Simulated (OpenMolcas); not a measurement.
# quartet SiH, step by step

We compute the energy (UHF/cc-pVDZ), then a single-point energy (CASSCF(3,3)/cc-pVDZ), then the energy (CASPT2(3,3)/cc-pVDZ), then a single-point energy (SC-NEVPT2(3,3)/cc-pVDZ), then a single-point energy (MRCI(3,3)/cc-pVDZ) of quartet SiH. 

The calculation is run with OpenMolcas 26.06.

### 1 The system as given

SiH has 2 atoms, charge 0, and is taken as a quartet. As SMILES of the parent species, `[SiH]`. Geometry: relaxed at GFN2-xTB. That shape belongs to the parent species and isn't relaxed for this state.

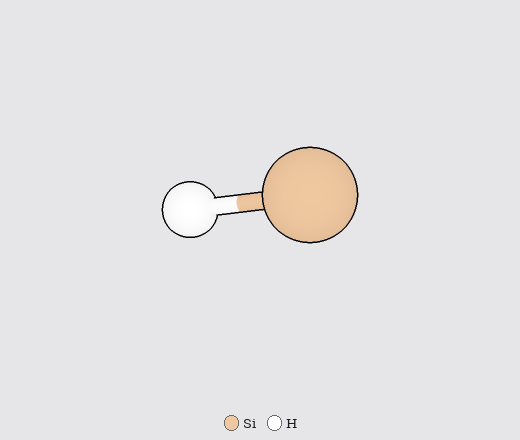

Viewed from a chosen angle; silicon light orange, hydrogen white.

### 2 The energy at UHF/cc-pVDZ (run 1)

step1.input reads:

```
* HSi Hartree-Fock
>>> EXPORT MOLCAS_PRINT=2

&GATEWAY
 BASLIB
 $CurrDir
 BASISSET
 Si.cc-pVDZ....
 Si1 0.000000 0.000000 0.000000 angstrom
 End of Basis
 BASISSET
 H.cc-pVDZ....
 H2 0.000000 0.000000 1.516560 angstrom
 End of Basis

&SEWARD

&SCF
 UHF
 SPIN
 4
 SCRAMBLE
 0.25
 PRORBITALS
 1 1
```

The basis set cc-pVDZ is read from a file made from the Basis Set Exchange's data (not shown).

Launch:

```bash
$ export MOLCAS_MEM=1860
$ pymolcas step1.input > step1.log
```

Output:

```text
--- Start Module: gateway ---
[...]
--- Stop Module: gateway /rc=_RC_ALL_IS_WELL_ ---
--- Start Module: seward ---
[...]
      Basis functions           23
--- Stop Module: seward /rc=_RC_ALL_IS_WELL_ ---
--- Start Module: scf ---
[...]
       Convergence after  15 Iterations
[...]
::    Total SCF energy                               -289.3939491074
[...]
      Total spin, S                                     1.5006260941
[...]
      Total electronic charge=   15.000000
      Total            charge=   -0.000000
[...]
      Dipole Moment (debye):
      Origin of the operator (angstrom)=    0.0000    0.0000    0.0527
                   X= -1.6088E-07               Y= -1.5349E-07               Z= -3.3392E-01           Total=  3.3392E-01
      Quadrupole Moment (debye*angstrom):
[...]
--- Stop Module: scf /rc=_RC_ALL_IS_WELL_ ---
[...]
```

Wall time 1.5 s (1 thread of Arm Neoverse V2, shared host); peak memory 0.37 GiB.

### 3 A single-point energy at CASSCF(3,3)/cc-pVDZ (run 2)

step2.input reads:

```
&GATEWAY
  BasLib = $CurrDir
  BasisSet
  Si.cc-pVDZ....
  Si1 0.000000 0.000000 0.000000 angstrom
  End of Basis
  BasisSet
  H.cc-pVDZ....
  H2 0.000000 0.000000 1.516560 angstrom
  End of Basis

&SEWARD

&RASSCF
  FileOrb = $CurrDir/step1.UnaOrb
  Spin = 4
  Nactel = 3 0 0
  Inactive = 6
  Ras2 = 3
  OrbListing = Nothing
  OrbAppear = Compact
```

The basis set cc-pVDZ is read from a file made from the Basis Set Exchange's data (not shown).

Launch:

```bash
$ export MOLCAS_MEM=1860
$ pymolcas step2.input > step2.log
```

Output:

```text
--- Start Module: gateway ---
[...]
--- Stop Module: gateway /rc=_RC_ALL_IS_WELL_ ---
--- Start Module: seward ---
[...]
      Basis functions           23
--- Stop Module: seward /rc=_RC_ALL_IS_WELL_ ---
--- Start Module: rasscf ---
[...]
      Number of active orbitals                  3
[...]
      Spin quantum number                      1.5
[...]
      Active orbitals                            3
[...]
      Number of CSFs                             1
[...]
      Number of root(s) required                 1
[...]
      Convergence after  8 iterations
[...]
      printout of CI-coefficients larger than  0.05 for root  1
      energy=    -289.392955
      conf/sym  111     Coeff  Weight
             1  uuu   1.00000 1.00000
      Natural orbitals and occupation numbers for root  1
      sym 1:   1.000000   1.000000   1.000000
      ************************************************************************************************************************
      *                                                    Final results                                                     *
[...]
::    RASSCF root number  1 Total energy:   -289.39295457
[...]
      Total electronic charge=   15.000000
      Total            charge=   -0.000000
[...]
      Dipole Moment (debye):
      Origin of the operator (angstrom)=    0.0000    0.0000    0.0527
                   X=  5.0484E-08               Y=  4.8271E-08               Z= -3.4310E-01           Total=  3.4310E-01
      Quadrupole Moment (debye*angstrom):
[...]
--- Stop Module: rasscf /rc=_RC_ALL_IS_WELL_ ---
[...]
```

Run time: 1.4 s. Hardware: 1 thread of Arm Neoverse V2, shared host; peak memory 0.37 GiB.

### 4 The energy at CASPT2(3,3)/cc-pVDZ (run 3)

step3.inp reads:

```
&GATEWAY
  BasLib=$CurrDir
  BasisSet
  Si.cc-pVDZ....
  Si1 0.000000 0.000000 0.000000 angstrom
  End of Basis
  BasisSet
  H.cc-pVDZ....
  H2 0.000000 0.000000 1.516560 angstrom
  End of Basis

&SEWARD

&RASSCF
  FileOrb=$CurrDir/step2.RasOrb
  Spin=4
  Nactel=3 0 0
  Inactive=6
  Ras2=3
  OrbListing=Nothing
  OrbAppear=Compact

&CASPT2
  Imaginary=0.1
  Frozen=5
```

The basis set cc-pVDZ is read from a file made from the Basis Set Exchange's data (not shown).

Launch:

```bash
$ export MOLCAS_MEM=1860
$ pymolcas step3.inp > step3.log
```

Output:

```text
--- Start Module: gateway ---
[...]
--- Stop Module: gateway /rc=_RC_ALL_IS_WELL_ ---
[...]
      Basis functions           23
[...]
--- Start Module: rasscf ---
[...]
      Number of active orbitals                  3
[...]
      Spin quantum number                      1.5
[...]
      Active orbitals                            3
[...]
      Number of CSFs                             1
[...]
      Number of root(s) required                 1
[...]
      Convergence after  4 iterations
[...]
      printout of CI-coefficients larger than  0.05 for root  1
      energy=    -289.392955
      conf/sym  111     Coeff  Weight
             1  uuu   1.00000 1.00000
      Natural orbitals and occupation numbers for root  1
      sym 1:   1.000000   1.000000   1.000000
      ************************************************************************************************************************
      *                                                    Final results                                                     *
[...]
::    RASSCF root number  1 Total energy:   -289.39295457
[...]
      Total electronic charge=   15.000000
      Total            charge=   -0.000000
[...]
      Dipole Moment (debye):
      Origin of the operator (angstrom)=    0.0000    0.0000    0.0527
                   X=  1.9924E-09               Y=  3.2415E-09               Z= -3.4311E-01           Total=  3.4311E-01
      Quadrupole Moment (debye*angstrom):
[...]
--- Stop Module: rasscf /rc=_RC_ALL_IS_WELL_ ---
--- Start Module: caspt2 ---
[...]
 ###    WARNING: User changed nr of frozen orbitals.                         ###
 ###############################################################################
[...]
      E2 (Variational):          -0.0510282013
      Total energy:            -289.4439827751
[...]
      Reference weight:           0.97272
[...]
::    CASPT2 Root  1     Total energy:   -289.44398278
[...]
--- Stop Module: caspt2 /rc=_RC_ALL_IS_WELL_ ---
[...]
```

Wall time 1.4 s (1 thread of Arm Neoverse V2, shared host); peak memory 0.37 GiB.

### 5 A single-point energy at SC-NEVPT2(3,3)/cc-pVDZ (run 4)

step4.input reads:

```
* HSi NEVPT2
&GATEWAY
BasLib=$CurrDir
BasisSet
Si.cc-pVDZ....
Si1 0.000000 0.000000 0.000000 angstrom
End of Basis
BasisSet
H.cc-pVDZ....
H2 0.000000 0.000000 1.516560 angstrom
End of Basis
&SEWARD
&RASSCF
FileOrb=$CurrDir/step2.RasOrb
Spin=4
Nactel=3 0 0
Inactive=6
Ras2=3
OrbListing=Nothing
OrbAppear=Compact
&CASPT2
SC-NEVPT2
Frozen=5
```

The basis set cc-pVDZ is read from a file made from the Basis Set Exchange's data (not shown).

Launch:

```bash
$ export MOLCAS_MEM=1860
$ pymolcas step4.input > step4.log
```

Output:

```text
--- Start Module: gateway ---

                                              &GATEWAY

                       available to each process: 1.9 GB of memory, 1 thread

 Basis Set     1 Label: SI.CC-PVDZ....
 Basis set is read from library:.
 basistype.tbl is not found

 Basis Set     2 Label: H.CC-PVDZ....
 Basis set is read from library:.
 basistype.tbl is not found

++    Symmetry information:
      ---------------------

                    Character Table for C1

                             E
                    a        1  x, y, xy, Rz, z, xz, Ry, yz, Rx, I
--

++    Basis set information:
      ----------------------

      Basis set label: SI.CC-PVDZ.........

      Electronic valence basis set:
      ------------------
      Associated Effective Charge  14.000000 au
      Associated Actual Charge     14.000000 au
      Nuclear Model: Point charge

      Shell  nPrim  nBasis  Cartesian Spherical Contaminant
         s      12       4        X
         p       8       3        X
         d       1       1                 X

      Basis set label: H.CC-PVDZ.........
[... 73 lines left out ...]
      Nuclear repulsion energy =    4.88505628
[... 76 lines left out ...]
      Convergence after  4 iterations
[... 10 lines left out ...]
      printout of CI-coefficients larger than  0.05 for root  1
[... 1 line left out ...]
      conf/sym  111     Coeff  Weight
[... 6 lines left out ...]
      *                                                    Final results                                                     *
[... 6 lines left out ...]
      RASSCF energy for state  1                   -289.39295457
[... 12 lines left out ...]
::    RASSCF root number  1 Total energy:   -289.39295457
[... 29 lines left out ...]
      Dipole Moment (debye):
[... 28 lines left out ...]
      Spin density orbitals for root   1 are written to the SPDORB.1 file
[... 56 lines left out ...]
      Imaginary shift                            0.00
[... 11 lines left out ...]
++ NEVPT2 computation for group   1

********************************************************************************
 Multi-State initialization phase begins for group   1
--------------------------------------------------------------------------------
********************************************************************************
 Compute H0 matrices for state    1
--------------------------------------------------------------------------------
--------------------------------------------------------------------------------
 H0 matrices have been computed.

********************************************************************************
  NEVPT2 EQUATION SOLUTION
--------------------------------------------------------------------------------
 ###############################################################################
 ###    Location: AixRd                                                      ###
 ###    File: LUCIEX                                                         ###
 ###    Premature abort while reading buffer from disk                       ###
 ###    End of file reached                                                  ###
 ###############################################################################

--- Stop Module: caspt2 /rc=-6 ---

.########################.
.# Non-zero return code #.
.########################.

    Timing: Wall=1.24 User=0.98 System=0.26
```

Run time: 1.4 s. Hardware: 1 thread of Arm Neoverse V2, shared host; peak memory 0.37 GiB.

The program stopped with an error.

### 6 A single-point energy at MRCI(3,3)/cc-pVDZ (run 5)

step5.input reads:

```
&GATEWAY
  BasLib=$CurrDir
  BasisSet
  Si.cc-pVDZ....
  Si1 0.000000 0.000000 0.000000 angstrom
  End of Basis
  BasisSet
  H.cc-pVDZ....
  H2 0.000000 0.000000 1.516560 angstrom
  End of Basis

&SEWARD

&RASSCF
  FileOrb=$CurrDir/step2.RasOrb
  Spin=4
  Nactel=3 0 0
  Inactive=6
  Ras2=3
  OrbListing=Nothing
  OrbAppear=Compact

&MOTRA
  LumOrb
  Frozen=5

&GUGA
  Electrons=5
  Spin=4
  Inactive=1
  Active=3
  CIAll=1

&MRCI
  SDCI
```

The basis set cc-pVDZ is read from a file made from the Basis Set Exchange's data (not shown).

Launch:

```bash
$ export MOLCAS_MEM=1860
$ pymolcas step5.input > step5.log
```

Output:

```text
--- Start Module: gateway ---
[...]
--- Stop Module: gateway /rc=_RC_ALL_IS_WELL_ ---
[...]
      Basis functions           23
[...]
      Number of active orbitals                  3
[...]
      Spin quantum number                      1.5
[...]
      Active orbitals                            3
[...]
      Number of CSFs                             1
[...]
      Number of root(s) required                 1
[...]
      Convergence after  4 iterations
[...]
      printout of CI-coefficients larger than  0.05 for root  1
      energy=    -289.392955
      conf/sym  111     Coeff  Weight
             1  uuu   1.00000 1.00000
      Natural orbitals and occupation numbers for root  1
      sym 1:   1.000000   1.000000   1.000000
      ************************************************************************************************************************
      *                                                    Final results                                                     *
[...]
::    RASSCF root number  1 Total energy:   -289.39295457
[...]
      Dipole Moment (debye):
      Origin of the operator (angstrom)=    0.0000    0.0000    0.0527
                   X=  1.9924E-09               Y=  3.2415E-09               Z= -3.4311E-01           Total=  3.4311E-01
      Quadrupole Moment (debye*angstrom):
[...]
      *** WARNING: Default frozen orbitals is overwritten by user input.
      *** Default values:   2
[...]
--- Start Module: guga ---
[...]
--- Stop Module: guga /rc=_RC_ALL_IS_WELL_ ---
--- Start Module: mrci ---
[...]
       (But an ACPF correction will be computed)
       USE THE DEFAULT ACPF G-VALUE GFAC=  0.40000000000000002
[...]
                      CI ENERGY:  -289.46098533
[...]
                ACPF CORRECTION:    -0.00259016
[...]
      Total electronic charge=   15.000000
      Total            charge=    0.000000
[...]
     ACPF CORRECTION:     -0.00259016
[...]
  CI State   1     Total energy:   -289.46098533     QDav:     -0.00442936     QACPF:     -0.00259016
[...]
--- Stop Module: mrci /rc=_RC_ALL_IS_WELL_ ---
[...]
```

Run time: 1.6 s. Hardware: 1 thread of Arm Neoverse V2, shared host; peak memory 0.37 GiB.

### 7 What came out

| quantity | value |
| --- | --- |
| run 1, UHF/cc-pVDZ: total energy | -289.39395 Eh |
| run 1, UHF/cc-pVDZ: dipole moment | 0.33 D |
| run 1, UHF/cc-pVDZ: HOMO energy (highest over α and β) | -8.70 eV |
| run 1, UHF/cc-pVDZ: LUMO energy (lowest over α and β) | -0.40 eV |
| run 1, UHF/cc-pVDZ: ⟨S²⟩ | 3.753 |
| run 2, CASSCF(3,3)/cc-pVDZ: total energy | -289.39295 Eh |
| run 2, CASSCF(3,3)/cc-pVDZ: dipole moment (CASSCF density) | 0.34 D |
| run 3, CASPT2(3,3)/cc-pVDZ: total energy | -289.44398 Eh |
| run 3, CASPT2(3,3)/cc-pVDZ: dipole moment (CASSCF density) | 0.34 D |
| run 5, MRCI(3,3)/cc-pVDZ: total energy | -289.46099 Eh |
| run 5, MRCI(3,3)/cc-pVDZ: dipole moment (CASSCF density) | 0.34 D |
| run 4, SC-NEVPT2(3,3)/cc-pVDZ | no result (crashed) |

**Reading.** 1 of the 5 runs did not end normally.
